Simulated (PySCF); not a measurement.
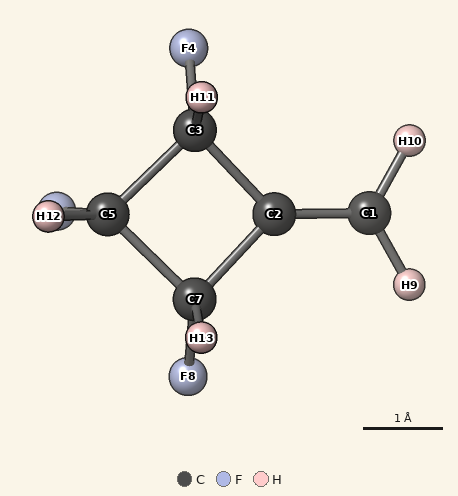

Figure 1. The structure as given in the input (ball-and-stick view, seen at a tilt; atoms are numbered from 1 in the order of the input). Bond lengths as drawn: C–C 1.32 to 1.55 Å, C–F 1.36 Å and C–H 1.08 to 1.10 Å.

## NMR shielding calculation of C5H5F3

The run: NMR shielding calculation of C5H5F3. Method and program: GIAO PBE0/pcSseg-1 NMR shielding, non-relativistic, gas phase (PySCF 2.14.0).

The geometry comes from this level: GFN2-xTB. Figures and captions count atoms from 1; the log counts them from 0 in places.

Input file:
```
{"job": {"kind": "nmr", "xc": "PBE0", "basis": "pcSseg-1"}, "charge": 0, "multiplicity": 1}
C      1.147776    -1.363523     0.889583
C      0.408582    -0.371819     0.443055
C      0.681269     0.828833    -0.434655
F      1.538800     0.643225    -1.475656
C     -0.832348     0.868133    -0.781910
F     -1.108742     0.313430    -1.989550
C     -1.079912    -0.110123     0.399036
F     -1.881012    -1.180296     0.141074
H      0.710159    -2.188030     1.426194
H      2.210052    -1.388269     0.716420
H      1.017765     1.721892     0.104741
H     -1.333097     1.839675    -0.744663
H     -1.483680     0.387358     1.288603
```

The first line tells a small driver script what to run in PySCF; the rest is the geometry in Å.

Command:
```bash
OMP_NUM_THREADS=1 python <driver script> task.json out
```

Log:
```
coarse grid: 11792 points
cycle   1  E = -492.2663523033  dE =  1.234e+00  |g| = 7.648e-01  |ddm| = 3.318e+00
cycle   2  E = -492.1319710069  dE =  1.344e-01  |g| = 1.207e+00  |ddm| = 1.680e+00
cycle   3  E = -492.3623619073  dE = -2.304e-01  |g| = 1.037e-01  |ddm| = 1.106e+00
cycle   4  E = -492.3640883727  dE = -1.726e-03  |g| = 5.913e-02  |ddm| = 1.273e-01
cycle   5  E = -492.3649006213  dE = -8.122e-04  |g| = 1.298e-02  |ddm| = 5.050e-02
cycle   6  E = -492.3649362276  dE = -3.561e-05  |g| = 3.967e-03  |ddm| = 1.229e-02
cycle   7  E = -492.3649400264  dE = -3.799e-06  |g| = 6.108e-04  |ddm| = 3.670e-03
final grid: 117712 points
cycle   8  E = -492.4334661906  dE = -4.447e-05  |g| = 7.886e-03  |ddm| = 3.347e-02
cycle   9  E = -492.4334550791  dE =  1.111e-05  |g| = 1.159e-02  |ddm| = 1.609e-02
cycle  10  E = -492.4334792633  dE = -2.418e-05  |g| = 1.334e-03  |ddm| = 9.158e-03
cycle  11  E = -492.4334796115  dE = -3.482e-07  |g| = 3.479e-04  |ddm| = 1.361e-03
cycle  12  E = -492.4334796351  dE = -2.366e-08  |g| = 1.740e-04  |ddm| = 3.725e-04
cycle  13  E = -492.4334796421  dE = -6.950e-09  |g| = 1.582e-05  |ddm| = 1.449e-04
cycle  14  E = -492.4334796421  dE = -4.388e-11  |g| = 6.118e-06  |ddm| = 2.095e-05
```

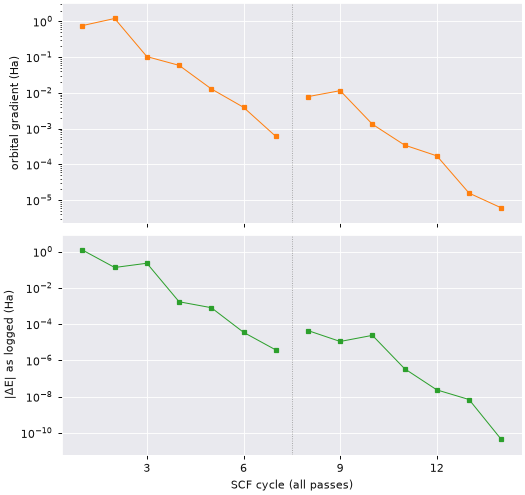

Figure 2. Convergence of the self-consistent field: orbital gradient and size of the energy change against the SCF cycle. The dotted line marks the change from a coarse to the final integration grid. The first 7 cycles use a coarse grid, the final grid takes over at cycle 8, and the field converges after 14 cycles in all.

```
converged SCF energy = -492.4334796421

GIAO shielding tensors (ppm)
atom      isotropic    diamagn.    paramagn.     s11        s22        s33       span
  0 C       61.982     251.046    -189.065    -55.119     63.596    177.467    232.586
  1 C       28.495     264.756    -236.261    -75.349     38.729    122.104    197.453
  2 C      100.184     240.175    -139.992     71.762     87.130    141.659     69.897
  3 F      398.934     469.734     -70.799    365.100    384.929    446.773     81.673
  4 C       95.864     245.106    -149.242     69.946     88.412    129.235     59.289
  5 F      429.293     468.591     -39.298    384.820    444.782    458.278     73.457
  6 C      100.205     240.191    -139.985     71.802     87.145    141.669     69.866
  7 F      398.914     469.748     -70.834    365.079    384.850    446.813     81.734
  8 H       25.408      29.215      -3.807     21.989     24.700     29.534      7.545
  9 H       25.413      29.217      -3.804     21.992     24.702     29.544      7.552
 10 H       26.623      28.744      -2.121     23.203     26.949     29.716      6.513
 11 H       26.450      28.763      -2.313     23.297     25.668     30.387      7.090
 12 H       26.622      28.750      -2.128     23.200     26.942     29.724      6.525
```

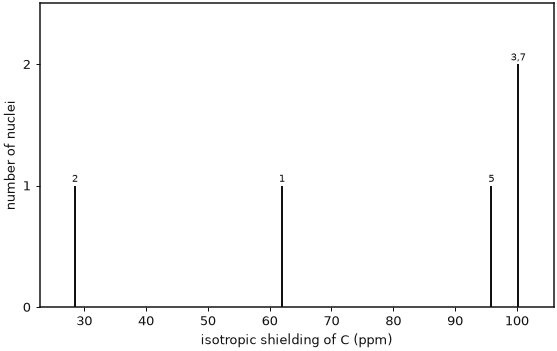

Figure 3. Isotropic shieldings of the carbon nuclei in this fixed geometry, labelled by atom number; shielding grows to the right, so chemical shift grows to the left. The least shielded is C2 (28.5 ppm), the most shielded C7 (100.2 ppm).

Key numbers:

- outcome: converged
- total energy: −492.433480 hartree
- HOMO: −8.30 eV
- LUMO: −1.12 eV
- dipole moment: 3.41 D
- isotropic shielding, C: 28.5 to 100.2 ppm
- isotropic shielding, F: 398.9 to 429.3 ppm
- isotropic shielding, H: 25.4 to 26.6 ppm
- hardware: 1 CPU thread, shared host
- wall time: 19 s
- peak memory: 0.73 GiB

Hardware: one thread of Arm Neoverse V1. The machine was shared with other jobs.
